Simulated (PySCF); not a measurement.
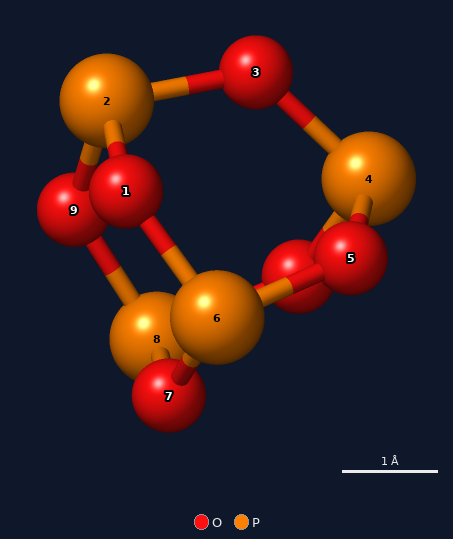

Fig. 1: The structure as given in the input (ball-and-stick view, seen at a tilt; atoms are numbered from 1 in the order of the input).

NMR shielding calculation, with input and output: P4O6

System: P4O6 (phosphorus(iii) oxide).
Method: GIAO PBE0/pcSseg-1 NMR shielding, non-relativistic, gas phase (PySCF 2.14.0).

The geometry comes from this level: GFN2-xTB. Figures and captions count atoms from 1; the log counts them from 0 in places.

Input file:
```
{"job": {"kind": "nmr", "xc": "PBE0", "basis": "pcSseg-1"}, "charge": 0, "multiplicity": 1}
O      1.230188    -1.268047    -0.200046
P      1.406918    -0.258398     1.083033
O      1.280706     1.190781     0.320762
P      0.087479     1.646923    -0.711119
O      0.099016     0.366086    -1.739119
P      0.028361    -1.219680    -1.318142
O     -1.279525    -1.189496    -0.325185
P     -1.519061    -0.167114     0.937351
O     -0.096792    -0.365583     1.734063
O     -1.228409     1.269182     0.195872
```

The first line tells a small driver script what to run in PySCF; the rest is the geometry in Å.

Machine: 1 CPU thread, shared host.

Command:
```bash
OMP_NUM_THREADS=1 python <driver script> task.json out
```

Log:
```
coarse grid: 13016 points
cycle   1  E = -1815.4306120399  dE =  2.870e+00  |g| = 1.444e+00  |ddm| = 3.927e+00
cycle   2  E = -1815.1698135254  dE =  2.608e-01  |g| = 1.890e+00  |ddm| = 1.968e+00
cycle   3  E = -1815.7763481611  dE = -6.065e-01  |g| = 8.929e-02  |ddm| = 1.119e+00
cycle   4  E = -1815.7777909804  dE = -1.443e-03  |g| = 2.186e-02  |ddm| = 1.171e-01
cycle   5  E = -1815.7778819886  dE = -9.101e-05  |g| = 1.366e-03  |ddm| = 2.014e-02
cycle   6  E = -1815.7778821880  dE = -1.994e-07  |g| = 1.232e-03  |ddm| = 2.081e-03
final grid: 114952 points
cycle   7  E = -1815.8972084472  dE = -2.217e-05  |g| = 1.278e-02  |ddm| = 2.450e-02
cycle   8  E = -1815.8971875254  dE =  2.092e-05  |g| = 1.688e-02  |ddm| = 1.623e-02
cycle   9  E = -1815.8972339309  dE = -4.641e-05  |g| = 7.405e-04  |ddm| = 9.499e-03
cycle  10  E = -1815.8972339978  dE = -6.687e-08  |g| = 3.822e-04  |ddm| = 7.681e-04
cycle  11  E = -1815.8972340227  dE = -2.494e-08  |g| = 8.061e-05  |ddm| = 2.730e-04
cycle  12  E = -1815.8972340237  dE = -1.037e-09  |g| = 1.400e-05  |ddm| = 6.023e-05
cycle  13  E = -1815.8972340238  dE = -2.228e-11  |g| = 8.492e-06  |ddm| = 1.458e-05
```

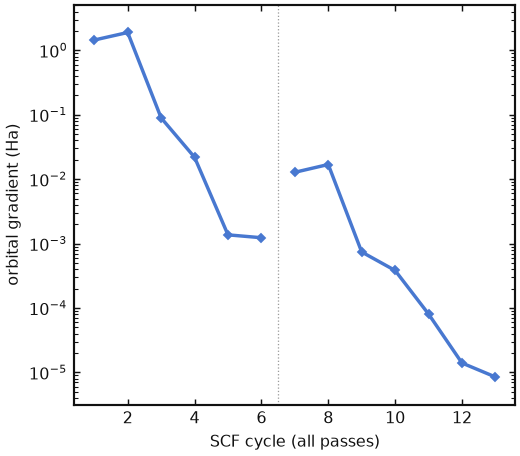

Fig. 2: Convergence of the self-consistent field: orbital gradient against the SCF cycle. The dotted line marks the change from a coarse to the final integration grid. The first 6 cycles use a coarse grid, the final grid takes over at cycle 7, and the field converges after 13 cycles in all.

```
converged SCF energy = -1815.8972340238

GIAO shielding tensors (ppm)
atom      isotropic    diamagn.    paramagn.     s11        s22        s33       span
  0 O      174.338     403.828    -229.489     57.316    184.787    280.913    223.597
  1 P      206.414     965.037    -758.623     82.410     82.627    454.206    371.796
  2 O      174.340     403.828    -229.488     57.351    184.787    280.881    223.530
  3 P      206.358     965.033    -758.676     82.373     82.618    454.082    371.708
  4 O      174.340     403.824    -229.484     57.276    184.732    281.011    223.735
  5 P      206.401     965.033    -758.632     82.497     82.600    454.105    371.608
  6 O      174.332     403.828    -229.495     57.289    184.755    280.953    223.663
  7 P      206.367     965.036    -758.669     82.356     82.615    454.129    371.772
  8 O      174.337     403.832    -229.495     57.413    184.800    280.798    223.385
  9 O      174.334     403.828    -229.493     57.274    184.759    280.971    223.697
```

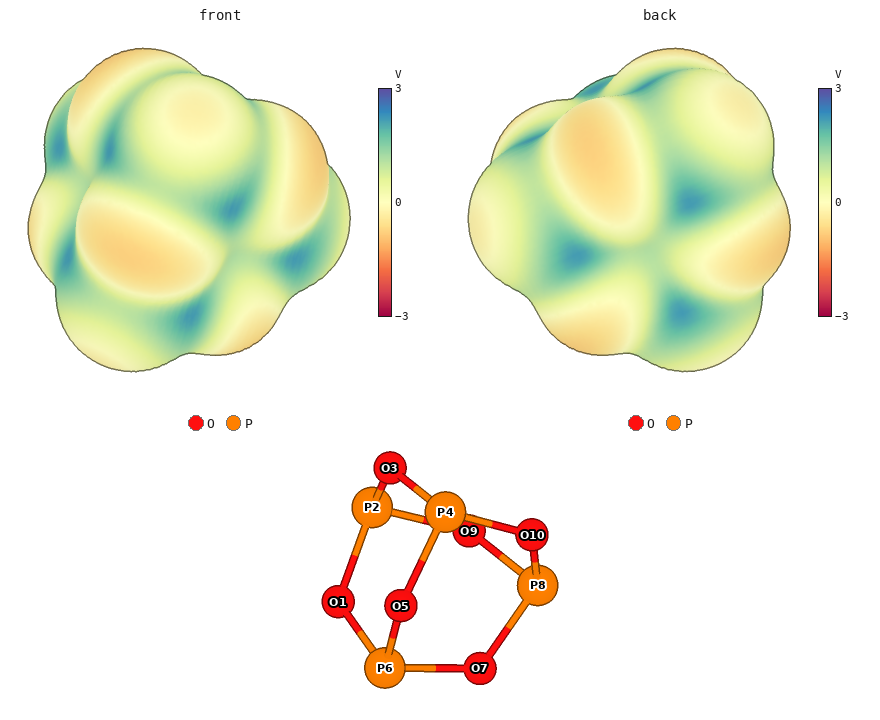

Fig. 3: The electrostatic potential painted on the density surface at 0.004 e/bohr³, seen at a tilt and from behind; the colour scale runs from red (negative) to blue (positive). The bare structure is drawn below in the same view. A positive charge is drawn to the negative regions and a negative charge to the positive ones. Its dipole moment is zero.

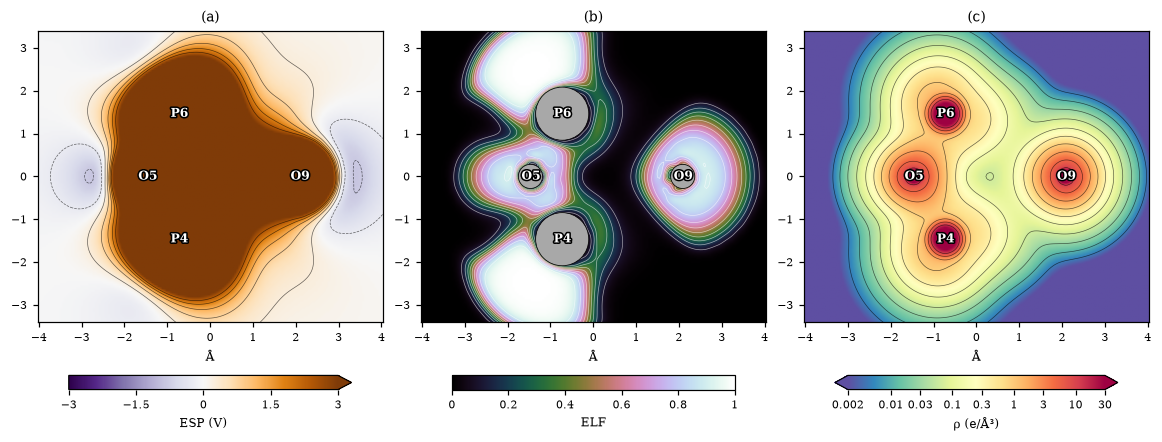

Fig. 4: (a) molecular electrostatic potential; (b) electron localisation function; (c) total electron density on the plane of atoms P4, O5 and P6. Grey discs, where drawn, cover atomic cores. Atoms in the plane: P and O. P–O (1.64 Å): ρ is about 1.3 e/Å³ halfway; the ELF peaks at about 0.85 between the atoms, which marks a shared but strongly polarised pair.

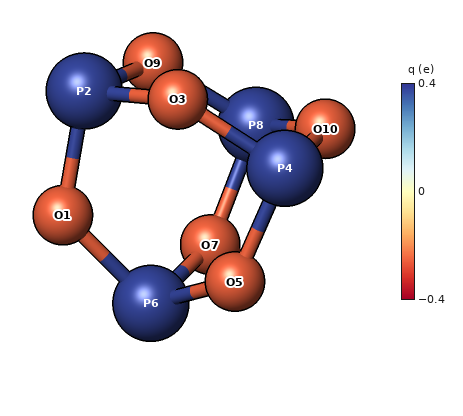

Fig. 5: Hirshfeld charges, as the colour of each atom (ball-and-stick view, seen at a tilt; atoms are numbered from 1 in the order of the input). By element: O −0.25 and P +0.38 e.

Key numbers:

```json
{"quantity": "outcome", "value": "converged"}
{"quantity": "total energy", "value": "−1815.897234 hartree"}
{"quantity": "HOMO", "value": "−8.30 eV"}
{"quantity": "LUMO", "value": "−1.42 eV"}
{"quantity": "dipole moment", "value": "0.00 D"}
{"quantity": "isotropic shielding, O", "value": "174.3 ppm"}
{"quantity": "isotropic shielding, P", "value": "206.4 to 206.4 ppm"}
{"quantity": "wall time", "value": "43 s"}
{"quantity": "peak memory", "value": "0.82 GiB"}
```

Hardware used: one thread of Arm Neoverse V1. The machine was shared with other jobs.
